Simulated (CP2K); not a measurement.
# CHBOS2 (SMILES O=C1SB1S): GFN1-xTB

What is the energy difference between two shapes of CHBOS2 at GFN1-xTB? 

The calculation is run with CP2K 2026.2.

5 further runs of the same task are left out: 5 set aside as unsound or not needed.

**1. The molecule**

CHBOS2: 6 atoms, total charge 0, spin state singlet. SMILES: `O=C1SB1S`. The shape is that of a GFN2-xTB optimisation. This is one conformer, not always the lowest.

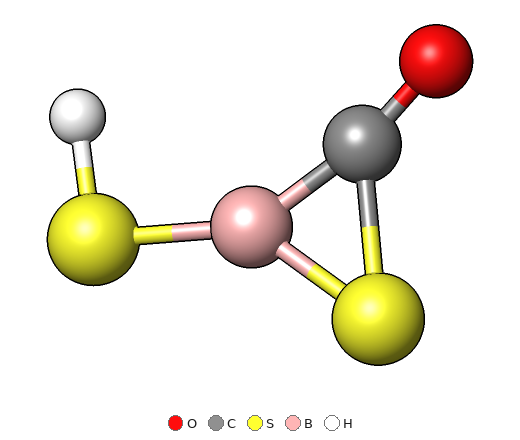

The structure, seen from a chosen angle (oxygen red, carbon grey, sulfur yellow, boron pink, hydrogen white).

**2. Energy and forces at GFN1-xTB**

File job.inp:

```
&GLOBAL
   PROJECT_NAME job
   RUN_TYPE ENERGY_FORCE
   PRINT_LEVEL MEDIUM
&END GLOBAL

&FORCE_EVAL
   METHOD QS
   &DFT
      &QS
         METHOD XTB
         EPS_DEFAULT 1.0E-10
         &XTB
            GFN_TYPE 1
            CHECK_ATOMIC_CHARGES F
         &END XTB
      &END QS
      &POISSON
         PERIODIC NONE
         POISSON_SOLVER ANALYTIC
      &END POISSON
      &SCF
         SCF_GUESS ATOMIC
         EPS_SCF 1.0E-07
         MAX_SCF 150
         ADDED_MOS 4
         &DIAGONALIZATION
            ALGORITHM STANDARD
         &END DIAGONALIZATION
         &MIXING
            METHOD BROYDEN_MIXING
            ALPHA 0.4
            NBUFFER 8
         &END MIXING
         &SMEAR ON
            METHOD FERMI_DIRAC
            ELECTRONIC_TEMPERATURE [K] 300
         &END SMEAR
      &END SCF
      &PRINT
         &MOMENTS
            PERIODIC F
            REFERENCE COM
            MAX_MOMENT 1
         &END MOMENTS
         &MO ON
            ENERGIES T
            OCCUPATION_NUMBERS T
            NDIGITS 6
            &EACH
               QS_SCF 0
            &END EACH
            ADD_LAST NUMERIC
         &END MO
         &HIRSHFELD OFF
         &END HIRSHFELD
      &END PRINT
   &END DFT
   &SUBSYS
      &CELL
         ABC 14 13.6 11.3
         PERIODIC NONE
      &END CELL
      &COORD
         O      2.146020     0.242160     0.636650
         C      1.070770    -0.140800     0.343580
         S      0.374980    -1.894200     0.336380
         B     -0.341680    -0.319360    -0.071910
         S     -1.847580     0.428660    -0.615030
         H     -1.402520     1.683550    -0.629670
      &END COORD
      &TOPOLOGY
         &CENTER_COORDINATES
         &END CENTER_COORDINATES
      &END TOPOLOGY
   &END SUBSYS
   &PRINT
      &FORCES ON
      &END FORCES
   &END PRINT
&END FORCE_EVAL
```

Run with:

```console
$ OMP_NUM_THREADS=1 cp2k.psmp job.inp > job.out
```

Output:

```text
CP2K| version string:                                       CP2K version 2026.2
[...]
 GLOBAL| Method name                                                        CP2K
[...]
 GLOBAL| Run type                                                   ENERGY_FORCE
[...]
                             - Atoms:                                          6
[...]
                             - Spherical basis functions:                     32
[...]
 Number of electrons:                                                         26
[...]
     1 NoMix/Diag. 0.40E+00    0.0     1.29639842       -15.8964198831 -1.59E+01
[...]
   101 Broy./Diag. 0.40E+00    0.0     0.00000002       -16.1605795718  6.88E-09
  *** SCF run converged in   101 steps ***
[...]
  Fermi energy:                                                -0.35320878697044
[...]
 TB_DIPOLE| Moment [Debye]         -2.72939372       1.07267995      -0.98649846
 TB_DIPOLE| Derivative [a.u.]       0.00000000       0.00000000       0.00000000
[...]
 ENERGY| Total FORCE_EVAL ( QS ) energy [hartree]            -16.160579534173543
 FORCES| Atomic forces [hartree/bohr]
 FORCES|   Atom     x               y               z               |f|
 FORCES|      1  6.99852006E-03  4.91682828E-03  1.40197723E-03   8.66718083E-03
 FORCES|      2 -2.42593919E-03 -1.11163333E-02  8.31569110E-04   1.14083107E-02
 FORCES|      3  2.74788547E-03  2.87026964E-03  4.22744369E-04   3.99600240E-03
 FORCES|      4 -9.34001427E-03  4.36766065E-03 -3.27760362E-03   1.08191964E-02
 FORCES|      5  3.68583183E-03  2.47185472E-03  6.86895520E-04   4.49079586E-03
 FORCES|      6 -1.66628390E-03 -3.51027999E-03 -6.55826028E-05   3.88624095E-03
 FORCES| Sum    -1.04300249E-16  8.10983225E-17  4.45742618E-17
 FORCES| Total atomic force                                       1.39435808E-16
[...]
```

Run time: 1.3 s. Hardware: 1 thread of AMD EPYC 7R43 (Zen 3), shared host; peak memory 0.19 GiB.

**3. The distorted shape, same level**

File mol.inp:

```
&GLOBAL
    PROJECT_NAME mol
    RUN_TYPE ENERGY_FORCE
    PRINT_LEVEL MEDIUM
&END GLOBAL

&FORCE_EVAL
    METHOD QS
    &DFT
        CHARGE 0
        MULTIPLICITY 1
        &QS
            METHOD XTB
            EPS_DEFAULT 1.0E-10
            &XTB
                GFN_TYPE 1
                CHECK_ATOMIC_CHARGES F
            &END XTB
        &END QS
        &POISSON
            PERIODIC NONE
            POISSON_SOLVER ANALYTIC
        &END POISSON
        &SCF
            SCF_GUESS ATOMIC
            EPS_SCF 1.0E-07
            MAX_SCF 150
            ADDED_MOS 4
            &DIAGONALIZATION
                ALGORITHM STANDARD
            &END DIAGONALIZATION
            &MIXING
                METHOD BROYDEN_MIXING
                ALPHA 0.4
                NBUFFER 8
            &END MIXING
            &SMEAR ON
                METHOD FERMI_DIRAC
                ELECTRONIC_TEMPERATURE [K] 300
            &END SMEAR
        &END SCF
        &PRINT
            &MOMENTS
                PERIODIC F
                REFERENCE COM
                MAX_MOMENT 1
            &END MOMENTS
            &MO ON
                ENERGIES T
                OCCUPATION_NUMBERS T
                NDIGITS 6
                &EACH
                    QS_SCF 0
                &END EACH
                ADD_LAST NUMERIC
            &END MO
            &HIRSHFELD OFF
            &END HIRSHFELD
        &END PRINT
    &END DFT
    &SUBSYS
        &CELL
            ABC [angstrom] 13.9 13.8 11.3
            PERIODIC NONE
        &END CELL
        &COORD
            O      2.068442     0.251321     0.615199
            C      0.989984    -0.240728     0.583767
            S      0.423593    -1.978407     0.291984
            B     -0.438296    -0.423312    -0.119772
            S     -1.851963     0.467802    -0.724591
            H     -1.291633     1.774277    -0.504721
        &END COORD
        &TOPOLOGY
            &CENTER_COORDINATES
            &END CENTER_COORDINATES
        &END TOPOLOGY
    &END SUBSYS
    &PRINT
        &FORCES ON
        &END FORCES
    &END PRINT
&END FORCE_EVAL
```

Run with:

```console
$ OMP_NUM_THREADS=1 cp2k.psmp -i mol.inp -o mol.out
```

Output:

```text
CP2K| version string:                                       CP2K version 2026.2
[...]
 GLOBAL| Method name                                                        CP2K
[...]
 GLOBAL| Run type                                                   ENERGY_FORCE
[...]
                             - Atoms:                                          6
[...]
                             - Spherical basis functions:                     32
[...]
 Number of electrons:                                                         26
[...]
     1 NoMix/Diag. 0.40E+00    0.0     1.40364657       -15.8948548071 -1.59E+01
[...]
    65 Broy./Diag. 0.40E+00    0.0     0.00000002       -16.1421261880  2.01E-07
  *** SCF run converged in    65 steps ***
[...]
  Fermi energy:                                                -0.34887363088862
[...]
 TB_DIPOLE| Moment [Debye]         -3.08232973       0.69967266      -0.48251440
 TB_DIPOLE| Derivative [a.u.]       0.00000000       0.00000000       0.00000000
[...]
 ENERGY| Total FORCE_EVAL ( QS ) energy [hartree]            -16.142126183713987
 FORCES| Atomic forces [hartree/bohr]
 FORCES|   Atom     x               y               z               |f|
 FORCES|      1  5.46782776E-03  3.16559048E-04  1.66032519E-02   1.74832869E-02
 FORCES|      2 -4.11084331E-02 -1.02136523E-02 -4.95261665E-02   6.51694954E-02
 FORCES|      3 -5.88725813E-03  1.43565303E-02  2.75603314E-04   1.55192051E-02
 FORCES|      4  3.26668209E-02  4.65222455E-03  2.97072354E-02   4.43991466E-02
 FORCES|      5  2.61031116E-02  2.79236904E-02  9.08139476E-03   3.92883781E-02
 FORCES|      6 -1.72420690E-02 -3.70353520E-02 -6.14131886E-03   4.13112822E-02
 FORCES| Sum    -1.83880688E-16  1.24900090E-16 -2.60208521E-17
 FORCES| Total atomic force                                       2.23806222E-16
[...]
```

Run time: 1.2 s. Hardware: 1 thread of AMD EPYC 7R43 (Zen 3), shared host; peak memory 0.19 GiB.

**4. Results**

At GFN1-xTB:

```
                                                  quantity         value
                                 first shape: total energy  -16.16058 Eh
    first shape: dipole moment (from atomic charges alone)        3.09 D
                                  first shape: HOMO energy     -11.42 eV
                                  first shape: LUMO energy      -8.72 eV
                                first shape: HOMO–LUMO gap       2.70 eV
                            first shape: dispersion energy  -6.33 kJ/mol
                     first shape: largest force on an atom    0.587 eV/Å
                             distorted shape: total energy  -16.14213 Eh
distorted shape: dipole moment (from atomic charges alone)        3.20 D
                              distorted shape: HOMO energy     -11.11 eV
                              distorted shape: LUMO energy      -8.60 eV
                            distorted shape: HOMO–LUMO gap       2.51 eV
                        distorted shape: dispersion energy  -6.31 kJ/mol
                 distorted shape: largest force on an atom    3.351 eV/Å
                    energy change with the atoms displaced      0.502 eV
```

With the atoms displaced the energy rises by 0.50 eV (11.6 kcal/mol). The first shape isn't relaxed at this level, so the change isn't measured from a minimum. The largest force (first shape) is 0.59 eV/Å: the shape isn't a stationary point for this species at this level. The dipole (first shape) comes from point charges on the atoms alone, without atomic dipoles, so it is partial. The dipole (distorted shape) comes from point charges on the atoms alone, without atomic dipoles, so it is partial.
